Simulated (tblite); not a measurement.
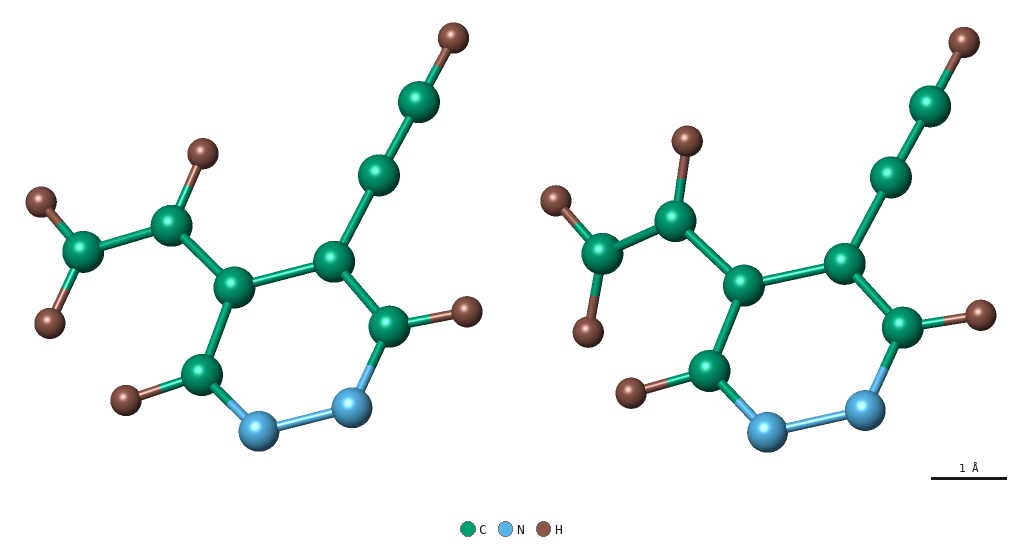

Two geometries of C8H6N2, drawn at one scale. One is the start of a relaxation, the other its converged end. A ball-and-stick model, seen at a tilt.

All numbers below come from tblite 0.8.0, GFN2-xTB geometry optimisation, gas phase. 

> Which geometry has the lower energy?

The left one is the relaxed one. An H atom moves most after the best rigid fit: 0.66 Å. By element the largest moves are H 0.66 Å, C 0.22 Å, N 0.08 Å. Near-neighbour distances that change, for instance: N–N 1.352 → 1.303 Å, C–N 1.362 → 1.313 Å, C–C 1.449 → 1.412 Å, C–C 1.375 → 1.405 Å. Among the angles between lasting bonds that change: C–C–C 120.8° → 124.0°, C–C–C 119.0° → 116.9°, C–C–C 123.0° → 121.0°. Among other motions, torsion angles change about C–C by about 25°. The energy falls by 6.05 kcal/mol in 66 geometry steps.
